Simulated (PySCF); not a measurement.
## Electronic structure of C$_{6}$H$_{8}$OSSi (SMILES [SiH3]O/C=C\c1cccs1) in real space

Input

```
{"job": {"kind": "nmr", "xc": "PBE0", "basis": "pcSseg-1"}, "charge": 0, "multiplicity": 1}
Si     3.331100     0.523455     0.038004
O      1.853162    -0.145610    -0.397814
C      1.632391    -1.263410    -1.117981
C      0.388068    -1.677394    -1.410859
C     -0.850306    -1.037614    -1.029697
C     -2.123578    -1.476301    -1.341936
C     -3.148287    -0.640387    -0.830785
C     -2.647866     0.428908    -0.133514
S     -0.931484     0.424756    -0.092552
H      4.108443    -0.447110     0.864691
H      4.118221     0.862864    -1.184744
H      3.001870     1.743312     0.816324
H      2.511466    -1.824138    -1.458236
H      0.295349    -2.592864    -1.999280
H     -2.301452    -2.380525    -1.926459
H     -4.214547    -0.821341    -0.972951
H     -3.203090     1.224142     0.362590
```

Launched as:

```sh
OMP_NUM_THREADS=1 python probes_run.py task.json out
```

Geometry: PBE0-D3(BJ)/def2-SVP.

These are results of PBE0/pcSseg-1, SCF density, gas phase, non-relativistic in PySCF 2.14.0, not measurements.

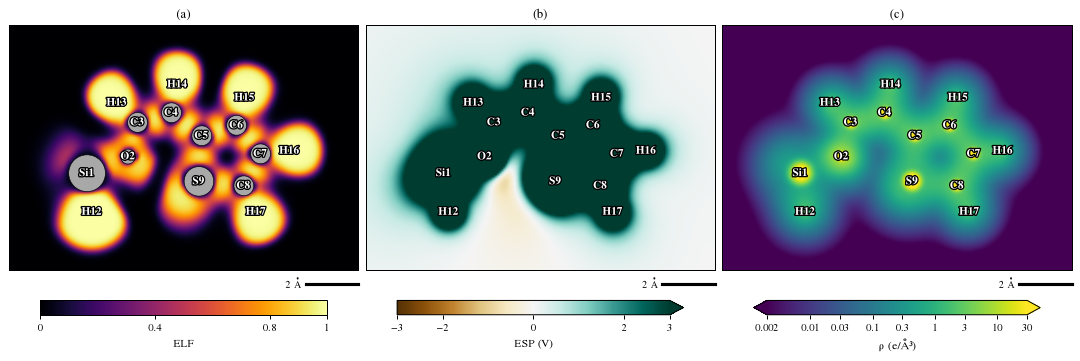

Figure 1. (a) electron localisation function; (b) molecular electrostatic potential; (c) electron density on the plane of atoms C6, C7 and C8. Grey discs cover the atomic cores in the ELF map.

Question: Describe what can be read from this map.

Answer: The section cuts through Si, O, C, S and H sites. C–C (1.34 Å): the density is about 2.3 e/Å³ at the midpoint; the ELF peaks at about 0.95 between the atoms (a short, multiple covalent bond). C–O (1.35 Å): ρ at the midpoint is about 2.3 e/Å³, with its minimum of 1.9 e/Å³ about 0.5 Å from C; the ELF peaks at about 0.90 between the atoms: a shared but strongly polarised pair. Si–O (1.68 Å): ρ is about 1 e/Å³ halfway; the ELF peaks at about 0.85 between the atoms, as expected for a shared but strongly polarised pair. C–S (1.72 Å): the density is about 1.5 e/Å³ at the midpoint; the ELF peaks at about 0.90 between the atoms: a covalent bond. C–H (1.09 Å): the density is about 2 e/Å³ at the midpoint; the ELF climbs to about 1 towards the hydrogen, as it does in any bond to H (a covalent bond by its length). The ELF also peaks beside S9, away from the bonds: lone-pair regions. In this plane, outside the dense part of the molecule, the potential is most negative (−0.8 V) near O2.

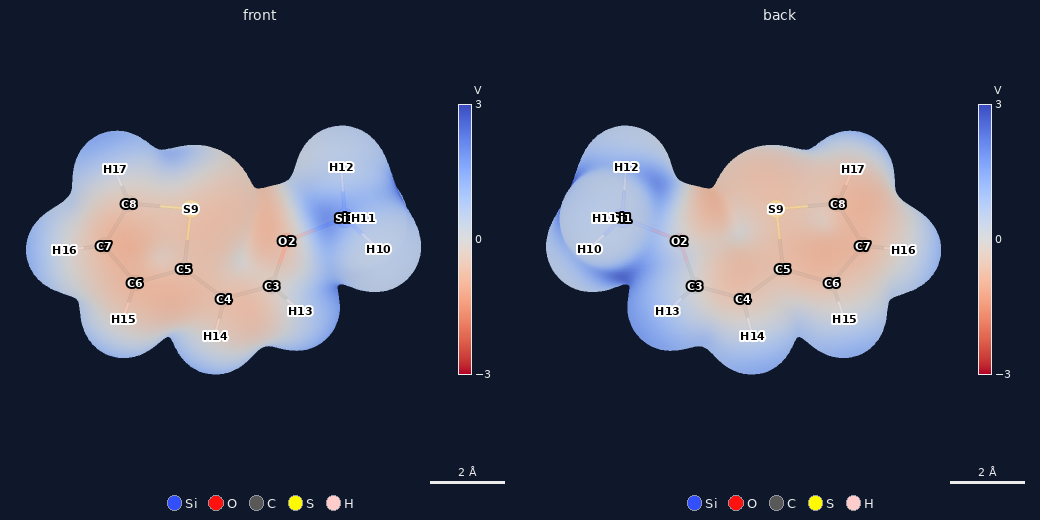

Figure 2. The molecular electrostatic potential painted on the density surface at 0.004 e/bohr³, seen from the front and from behind; red is negative and blue positive.

Question: Where is the surface potential most negative and most positive?

Answer: The most negative region (about −0.9 V, or −21 kcal/mol for a unit charge) lies over the C and O atoms, the most positive (about +2.7 V, or +62 kcal/mol for a unit charge) over Si1.

Timing: the PBE0/pcSseg-1 NMR shielding run behind this (17 atoms in its input) took 62 s of wall time on one thread of Arm Neoverse V1, with a peak memory of 0.99 GiB. The host was shared with other jobs, which can slow a run.
